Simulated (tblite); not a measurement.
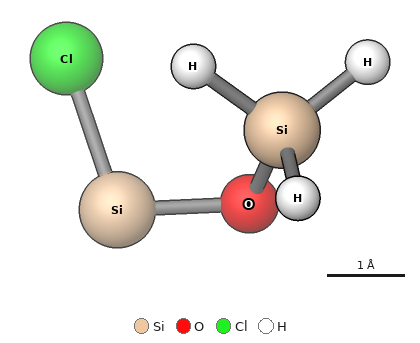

Fig. 1: The input geometry (ball-and-stick view, seen at a tilt).

Run report: Si$_{2}$H$_{3}$ClO, geometry relaxation

The run: geometry relaxation of Si$_{2}$H$_{3}$ClO, multiplicity 3. Method and program: GFN2-xTB geometry optimisation, gas phase (tblite 0.8.0).

Input:
```
{"job": {"kind": "relax", "xc": "GFN2-xTB", "basis": "xTB"}, "charge": 0, "multiplicity": 3}
Si     1.405279     1.291676     0.295354
O      0.223788     0.925319    -0.919940
Si    -0.824139    -0.205977    -0.127021
Cl     2.480946    -0.509600     0.585941
H     -0.061161    -0.854697     0.953022
H     -1.310778    -1.251895    -1.008271
H     -1.894019     0.542333     0.540175
```

The first line tells a small driver script what to run in tblite; the rest is the geometry in Å.

Machine: 1 CPU thread, shared host.

Launch command:
```bash
OMP_NUM_THREADS=1 python <driver script> task.json out
```

The program's output:
```
step      E/eV     max force
  0    -369.45920    2.453
  1    -369.57638    1.757
  2    -369.70819    1.488
  3    -369.76038    1.047
  4    -369.90158    0.898
  5    -369.94821    0.958
  6    -370.07324    0.995
  7    -370.10532    0.590
  8    -370.14088    0.459
  9    -370.17049    0.493
 10    -370.22211    0.757
 11    -370.26722    0.554
 12    -370.28760    0.288
 13    -370.29247    0.267
 14    -370.29413    0.348
 15    -370.29755    0.236
 16    -370.30274    0.168
 17    -370.30863    0.228
 18    -370.31334    0.205
 19    -370.31556    0.134
 20    -370.31691    0.182
 21    -370.31818    0.175
 22    -370.31939    0.149
 23    -370.32137    0.141
 24    -370.32367    0.159
 25    -370.32579    0.134
 26    -370.32676    0.066
 27    -370.32696    0.033
 28    -370.32705    0.042
 29    -370.32721    0.059
 30    -370.32757    0.081
 31    -370.32841    0.119
 32    -370.32940    0.118
 33    -370.33040    0.069
 34    -370.33088    0.058
 35    -370.33109    0.057
 36    -370.33144    0.070
 37    -370.33209    0.085
 38    -370.33305    0.094
 39    -370.33362    0.053
 40    -370.33386    0.061
 41    -370.33410    0.047
 42    -370.33431    0.044
 43    -370.33449    0.041
 44    -370.33469    0.035
 45    -370.33492    0.025
 46    -370.33512    0.026
 47    -370.33533    0.037
 48    -370.33552    0.032
 49    -370.33561    0.017
 50    -370.33564    0.025
 51    -370.33567    0.016
 52    -370.33568    0.014
 53    -370.33572    0.016
 54    -370.33574    0.017
 55    -370.33577    0.011
 56    -370.33578    0.010
 57    -370.33579    0.009
 58    -370.33580    0.009
 59    -370.33582    0.013
 60    -370.33585    0.019
 61    -370.33590    0.024
 62    -370.33597    0.025
 63    -370.33605    0.023
 64    -370.33610    0.016
 65    -370.33612    0.011
 66    -370.33613    0.011
 67    -370.33615    0.012
 68    -370.33619    0.018
 69    -370.33629    0.029
 70    -370.33661    0.066
 71    -370.33443    0.225
 72    -370.33728    0.079
 73    -370.33792    0.074
 74    -370.33720    0.164
 75    -370.33872    0.043
 76    -370.33901    0.031
 77    -370.33910    0.057
 78    -370.33917    0.028
 79    -370.33918    0.027
 80    -370.33928    0.019
 81    -370.33931    0.015
 82    -370.33935    0.016
 83    -370.33936    0.013
 84    -370.33938    0.013
 85    -370.33940    0.012
 86    -370.33941    0.008
```

Trajectory as extended XYZ (Å, eV, eV/Å), 14 of the 30 frames kept, from step=0 to step=86:
```
7
Properties=species:S:1:pos:R:3:forces:R:3 step=0 energy=-369.45920
Si    1.4053    1.2917    0.2954   -0.2320  -0.4990  -1.3830
O     0.2238    0.9253   -0.9199   -0.0180  -0.9230   2.2720
Si   -0.8241   -0.2060   -0.1270    0.1720   0.6450  -0.1800
Cl    2.4809   -0.5096    0.5859    0.1670   0.6690   0.0300
H    -0.0612   -0.8547    0.9530   -0.3340  -0.1520  -0.1590
H    -1.3108   -1.2519   -1.0083    0.0780   0.1880  -0.3110
H    -1.8940    0.5423    0.5402    0.1680   0.0740  -0.2700
7
Properties=species:S:1:pos:R:3:forces:R:3 step=6 energy=-370.07324
Si    1.6133    1.3170    0.0341   -0.7670  -0.3630  -0.5200
O     0.1673    0.7732   -0.5975    0.4220   0.1470   0.3100
Si   -0.9750   -0.2956   -0.0354    0.5470   0.5420  -0.3810
Cl    2.6424   -0.3466    0.6293    0.3240   0.0340   0.1060
H    -0.1902   -0.9829    0.9732   -0.2770  -0.3710   0.3000
H    -1.2800   -1.1679   -1.1800   -0.0410   0.2690   0.1980
H    -1.9580    0.6399    0.4955   -0.2080  -0.2570  -0.0140
7
Properties=species:S:1:pos:R:3:forces:R:3 step=12 energy=-370.28760
Si    1.7440    1.2273   -0.3089    0.0690  -0.1930   0.1200
O     0.1943    0.7437   -0.3421    0.0980   0.1700   0.0060
Si   -0.9978   -0.2988    0.0226    0.0150  -0.0400   0.1260
Cl    2.9250   -0.1382    0.6956    0.0650   0.1330  -0.0670
H    -0.4928   -1.2180    1.0604   -0.1520   0.1700  -0.1760
H    -1.2679   -0.9611   -1.2429   -0.0780  -0.1830  -0.0920
H    -2.0848    0.5823    0.4346   -0.0170  -0.0570   0.0830
7
Properties=species:S:1:pos:R:3:forces:R:3 step=21 energy=-370.31818
Si    1.7801    1.1526   -0.3564   -0.1420  -0.0910   0.0480
O     0.1982    0.7693   -0.2518    0.0550  -0.0280   0.0270
Si   -1.0237   -0.2863   -0.0040    0.0760   0.0370   0.0070
Cl    3.0586   -0.0596    0.7070    0.0200   0.0450  -0.0330
H    -0.5941   -1.2201    1.0317    0.0480  -0.0470   0.0200
H    -1.2850   -0.9790   -1.2627   -0.0130   0.0070  -0.0230
H    -2.1142    0.5602    0.4554   -0.0440   0.0780  -0.0450
7
Properties=species:S:1:pos:R:3:forces:R:3 step=27 energy=-370.32696
Si    1.7751    1.0764   -0.4010    0.0020   0.0280   0.0170
O     0.2054    0.7410   -0.1454    0.0220  -0.0210   0.0000
Si   -1.0494   -0.2932    0.0083   -0.0070  -0.0090  -0.0070
Cl    3.1604    0.0296    0.7012   -0.0020   0.0070  -0.0170
H    -0.6451   -1.2635    1.0233   -0.0310  -0.0030   0.0030
H    -1.2874   -0.9408   -1.2805   -0.0070  -0.0080   0.0070
H    -2.1391    0.5875    0.4134    0.0230   0.0050  -0.0040
7
Properties=species:S:1:pos:R:3:forces:R:3 step=33 energy=-370.33040
Si    1.7772    1.1043   -0.3944   -0.0490  -0.0190   0.0340
O     0.2378    0.6812   -0.0950   -0.0110  -0.0330  -0.0430
Si   -1.0587   -0.3081    0.0068    0.0440   0.0420   0.0320
Cl    3.2013    0.0769    0.6704    0.0410   0.0020  -0.0080
H    -0.7193   -1.2941    1.0311   -0.0170   0.0090  -0.0160
H    -1.3016   -0.9428   -1.2876    0.0150   0.0030   0.0010
H    -2.1167    0.6197    0.3880   -0.0240  -0.0050  -0.0010
7
Properties=species:S:1:pos:R:3:forces:R:3 step=39 energy=-370.33362
Si    1.7714    1.1128   -0.3539    0.0010  -0.0020   0.0170
O     0.2863    0.5540   -0.0164    0.0210  -0.0160  -0.0070
Si   -1.0892   -0.3189    0.0136   -0.0240  -0.0190  -0.0210
Cl    3.3445    0.1927    0.5991   -0.0030  -0.0020  -0.0110
H    -0.8754   -1.3432    1.0319    0.0110   0.0370   0.0360
H    -1.3123   -0.9381   -1.2928    0.0040   0.0290  -0.0190
H    -2.1053    0.6779    0.3377   -0.0100  -0.0270   0.0040
7
Properties=species:S:1:pos:R:3:forces:R:3 step=48 energy=-370.33552
Si    1.7668    1.1372   -0.3072   -0.0310  -0.0020   0.0010
O     0.3076    0.4916   -0.0120    0.0320   0.0020   0.0040
Si   -1.0988   -0.3282    0.0088   -0.0030   0.0210   0.0000
Cl    3.3872    0.2150    0.5599   -0.0050  -0.0080  -0.0030
H    -0.9166   -1.3297    1.0552    0.0040  -0.0030  -0.0030
H    -1.3206   -0.9316   -1.3055    0.0060  -0.0030   0.0070
H    -2.1057    0.6829    0.3200   -0.0030  -0.0070  -0.0070
7
Properties=species:S:1:pos:R:3:forces:R:3 step=54 energy=-370.33574
Si    1.7598    1.1540   -0.2866    0.0090   0.0040  -0.0030
O     0.3228    0.4586   -0.0031   -0.0130  -0.0040   0.0100
Si   -1.1006   -0.3298    0.0095   -0.0040   0.0060  -0.0050
Cl    3.3984    0.2258    0.5387   -0.0030  -0.0020  -0.0050
H    -0.9384   -1.3314    1.0588    0.0010  -0.0010   0.0020
H    -1.3231   -0.9338   -1.3045    0.0090  -0.0020   0.0010
H    -2.0991    0.6938    0.3065    0.0010  -0.0010  -0.0010
7
Properties=species:S:1:pos:R:3:forces:R:3 step=60 energy=-370.33585
Si    1.7594    1.1492   -0.2975    0.0010  -0.0050   0.0070
O     0.3199    0.4669    0.0072   -0.0070   0.0060   0.0000
Si   -1.1004   -0.3283    0.0102    0.0160  -0.0090   0.0040
Cl    3.3916    0.2211    0.5409   -0.0030   0.0010  -0.0080
H    -0.9326   -1.3314    1.0579   -0.0080   0.0060  -0.0050
H    -1.3150   -0.9310   -1.3056    0.0050  -0.0020   0.0010
H    -2.1031    0.6907    0.3060   -0.0050   0.0040   0.0010
7
Properties=species:S:1:pos:R:3:forces:R:3 step=66 energy=-370.33613
Si    1.7472    1.1601   -0.2741    0.0050   0.0080   0.0020
O     0.3302    0.4375    0.0451   -0.0010   0.0080   0.0030
Si   -1.1031   -0.3318    0.0116   -0.0070   0.0000   0.0010
Cl    3.4128    0.2351    0.4958    0.0070  -0.0060  -0.0020
H    -0.9791   -1.3331    1.0659    0.0040  -0.0060   0.0020
H    -1.2901   -0.9326   -1.3092   -0.0050  -0.0010   0.0030
H    -2.0980    0.7020    0.2840   -0.0020  -0.0020  -0.0100
7
Properties=species:S:1:pos:R:3:forces:R:3 step=75 energy=-370.33872
Si    1.7304    1.2153   -0.1584   -0.0070   0.0180  -0.0040
O     0.2869    0.5326    0.1223    0.0350   0.0250   0.0000
Si   -1.0937   -0.3234    0.0162   -0.0220  -0.0360  -0.0040
Cl    3.3932    0.1152    0.3354    0.0120  -0.0140   0.0030
H    -0.9788   -1.2965    1.0999   -0.0080   0.0020  -0.0060
H    -1.1719   -0.9756   -1.2920    0.0010   0.0020   0.0110
H    -2.1462    0.6697    0.1959   -0.0100   0.0030   0.0010
7
Properties=species:S:1:pos:R:3:forces:R:3 step=81 energy=-370.33931
Si    1.7317    1.2318   -0.1332    0.0070  -0.0060   0.0040
O     0.2574    0.6083    0.1204   -0.0120  -0.0090  -0.0030
Si   -1.0825   -0.3159    0.0183    0.0070   0.0080   0.0030
Cl    3.3515    0.0408    0.3002   -0.0070   0.0060  -0.0040
H    -0.9441   -1.2759    1.1109    0.0020  -0.0010   0.0020
H    -1.1218   -0.9905   -1.2796    0.0020   0.0020   0.0000
H    -2.1722    0.6386    0.1823    0.0010   0.0000  -0.0030
7
Properties=species:S:1:pos:R:3:forces:R:3 step=86 energy=-370.33941
Si    1.7281    1.2418   -0.0982    0.0010   0.0000   0.0000
O     0.2552    0.6081    0.1381    0.0040   0.0020   0.0010
Si   -1.0823   -0.3161    0.0198   -0.0060   0.0000  -0.0020
Cl    3.3528    0.0327    0.2558   -0.0010   0.0000   0.0000
H    -0.9609   -1.2708    1.1198   -0.0020   0.0020  -0.0030
H    -1.0975   -0.9972   -1.2756   -0.0010   0.0010   0.0040
H    -2.1754    0.6386    0.1595    0.0050  -0.0060   0.0000
```

Results in brief:

| quantity | value |
| --- | --- |
| outcome | converged |
| total energy | −370.3394 eV |
| wall time | 1.9 s |
| peak memory | 0.18 GiB |

Hardware: one thread of Arm Neoverse N1. The machine was shared with other jobs.
